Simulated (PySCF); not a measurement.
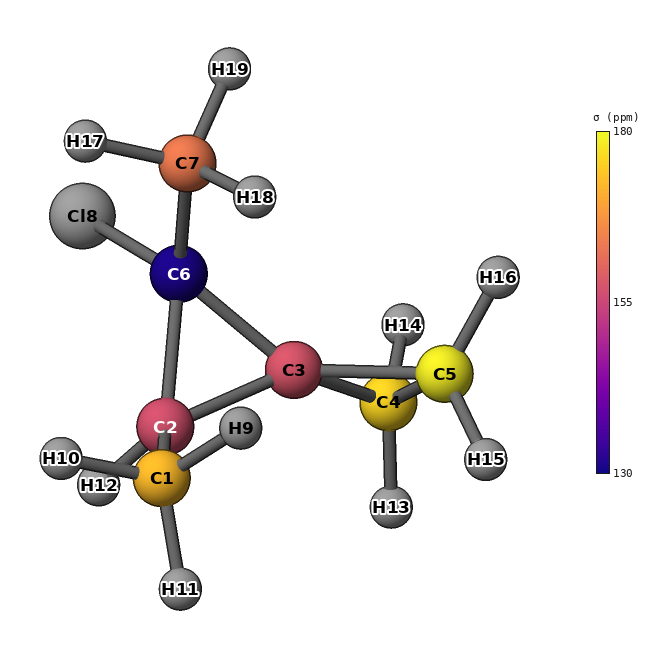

Atoms are coloured by their isotropic NMR shieldings (C only, the others grey). The geometry was computed by an optimisation with GFN2-xTB. No frequency run is at hand to confirm it as a minimum. Level of theory: GIAO PBE0/pcSseg-1 NMR shielding, non-relativistic, gas phase (PySCF 2.14.0).

Give the isotropic NMR shieldings of the C atoms atom by atom.

```
atom  σ (ppm)
  C1    172.6
  C2    157.0
  C3    157.8
  C4    175.9
  C5    178.8
  C6    131.3
  C7    163.8
```

Cost: the PBE0/pcSseg-1 NMR shielding run behind this (19 atoms in its input) took 96 s of wall time on one thread (processor not recorded).
